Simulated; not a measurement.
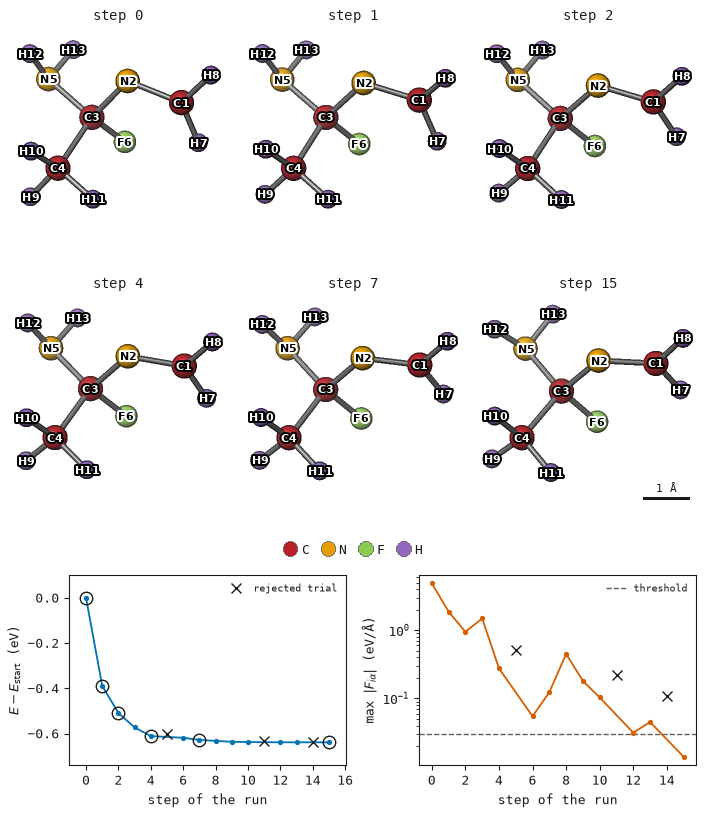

Frames of a relaxation of C3H7FN2 (coarse preliminary run), marked on the history of the run. Style: ball-and-stick. Shown at a tilt.

The start comes from a force field.

Theory: RKS PBE-D4/def2-SVP. Settings: force threshold 0.03 eV/Å; at most 200 steps.

> What happens along the run?

After 12 accepted moves (15 points after the start) the energy has fallen by 0.639 eV. The largest force component goes from 4.9 to 0.014 eV/Å. The line search rejected the trial steps at points 5, 11, 14 of the run, counted from 0. H7 moves most after the best rigid fit: 0.67 Å. Largest moves by element: H 0.67 Å, N 0.32 Å, F 0.30 Å, C 0.22 Å. Among the contacts that change: C4–H10 1.022 → 1.107 Å, C3–F6 1.325 → 1.408 Å, C3–C4 1.606 → 1.524 Å, C4–H9 1.154 → 1.106 Å. Among the angles between lasting bonds that change: C1–N2–C3 114.1° → 120.3°, H9–C4–H11 104.3° → 109.5°, H10–C4–H11 113.7° → 108.5°. Among other motions, groups turn about N2–C3 by about 35°. From step 0 to 1: H8 moves most (0.16 Å), energy −0.389 eV. From step 1 to 2: H7 moves most (0.19 Å), energy −0.120 eV. From step 2 to 4: H7 moves most (0.16 Å), energy −0.102 eV. From step 4 to 7: H7 moves most (0.12 Å), energy −0.017 eV. From step 7 to 15: H13 moves most (0.16 Å), energy −0.011 eV.

The run behind this (13 atoms in its input) took 24 s on 4 threads of Arm Neoverse V1. Launch command: `dft run in.yaml --threads 4 --pin off --events-out ev --progress --plain --max-ram 10444MiB`. The host was shared, so the time is rough. The program was a development build.
